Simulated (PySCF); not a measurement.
# C$_{4}$H$_{8}$O (SMILES COC1CC1): what the fields show

Input

```
{"job": {"kind": "uv", "xc": "CAM-B3LYP", "basis": "def2-SVPD", "ip": true}, "charge": 0, "multiplicity": 1}
C      1.709280     0.849745     0.504368
O      0.682093     0.057408     1.022992
C     -0.035010    -0.607062     0.048122
C     -1.449064    -0.930727     0.367850
C     -1.137340     0.118813    -0.668245
H      2.212178     1.342085     1.348394
H      1.325593     1.627295    -0.183866
H      2.458179     0.247950    -0.046950
H      0.550447    -1.339674    -0.528790
H     -1.808397    -0.581423     1.339018
H     -1.852352    -1.893576     0.044914
H     -1.323101    -0.104143    -1.722360
H     -1.301875     1.161211    -0.381808
```

Launched as:

```sh
OMP_NUM_THREADS=1 python probes_run.py task.json out
```

Geometry: PBE0-D3(BJ)/def2-SVP.

Level of theory: PySCF, CAM-B3LYP/def2-SVPD, SCF density, gas phase.

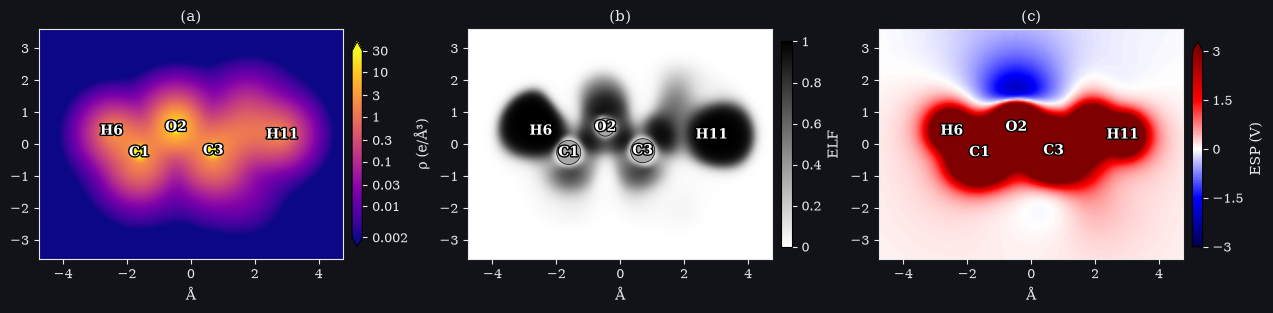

Figure 1. (a) electron density; (b) electron localisation function; (c) electrostatic potential on the plane of atoms C1, O2 and C3. Grey discs cover the atomic cores in the ELF map.

### What do the fields say about this system?

- The plane passes through C, O and H nuclei.
- C–O (1.38 Å): the density is about 2.2 e/Å³ at the midpoint, with its minimum of 1.9 e/Å³ about 0.5 Å from C; the ELF peaks at about 0.90 between the atoms; a shared but strongly polarised pair.
- C–H (1.10 Å): ρ at the midpoint is about 2 e/Å³; the ELF climbs to about 1 towards the hydrogen, as it does in any bond to H: a covalent bond by its length.
- The ELF also peaks beside O2, away from the bonds: lone-pair regions.
- In this plane, outside the dense part of the molecule, the potential is most negative (−2.0 V) near O2.

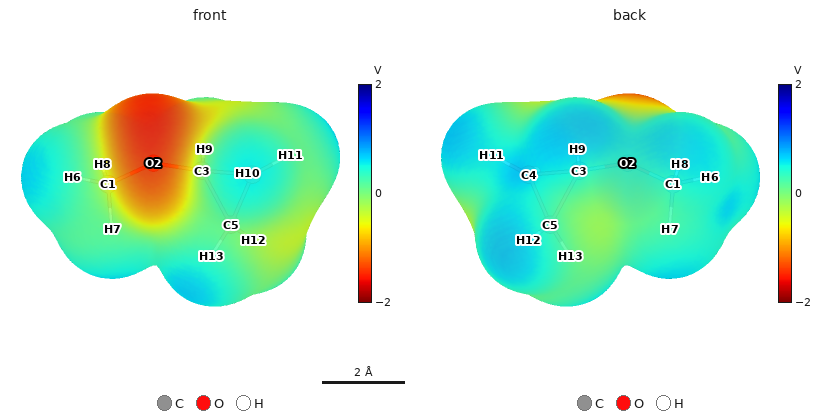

Figure 2. The electrostatic potential painted on the density surface at 0.002 e/bohr³, seen from the front and from behind; the colour scale runs from red (negative) to blue (positive).

### Which sites attract a positive test charge, and which a negative one?

A positive charge is drawn to the negative regions and a negative charge to the positive ones. The most negative region (about −1.5 V) lies over O2, the most positive (about +0.7 V) over the C and H atoms. O2 is a likely acceptor of a hydrogen bond.

Time and hardware: the TDDFT CAM-B3LYP/def2-SVPD run behind this (13 atoms in its input) took 95 s of wall time on one thread of Arm Neoverse N1, with a peak memory of 0.88 GiB. The host was shared with other jobs, which can slow a run.
